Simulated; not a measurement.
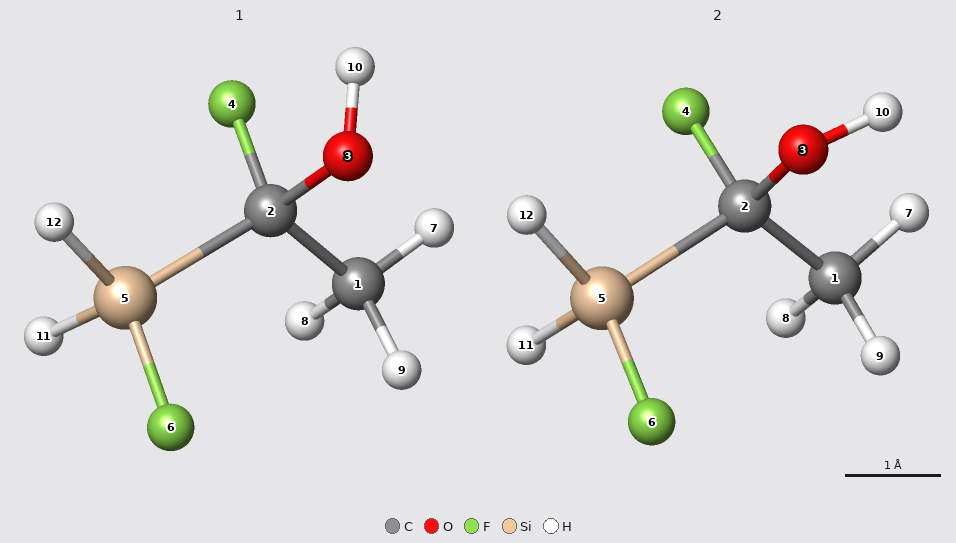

Two geometries of C₂H₆F₂OSi (coarse preliminary run), drawn at one scale. One is the start of a relaxation, the other its converged end. Style: ball-and-stick. Shown at a tilt.

Computed with RKS PBE-D4/def2-SVP. (force threshold 0.03 eV/Å; at most 200 steps)

Question: Which geometry has the lower energy?

Answer: Structure 2 is the relaxed one. The start comes from a force field. The energy falls by 12.8 kcal/mol in 10 accepted moves (11 points after the start). The largest force component goes from 3.4 to 0.014 eV/Å. The line search rejected the trial step at point 7 of the run, counted from 0. H10 moves most after the best rigid fit: 0.71 Å. By element the largest moves are H 0.71 Å, F 0.30 Å, O 0.26 Å, C 0.07 Å, Si 0.02 Å. Near-neighbour distances that change, for instance: C1–H9 1.173 → 1.108 Å, C1–H7 1.055 → 1.112 Å, C2–F4 1.389 → 1.432 Å, C1–C2 1.543 → 1.518 Å. Among the angles between lasting bonds that change: O3–C2–F4 100.9° → 109.6°, O3–C2–Si5 116.0° → 107.6°, F4–C2–Si5 108.7° → 102.1°. Among other motions, groups turn about C2–O3 by about 65°.

Run time: the run behind this (12 atoms in its input) took 18 s (wall time) on 4 threads of Arm Neoverse V2. Launch command: `dft run in.yaml --threads 4 --pin off --events-out ev --progress --plain --max-ram 10444MiB`. The host was shared, so the time is rough. The program was a development build.
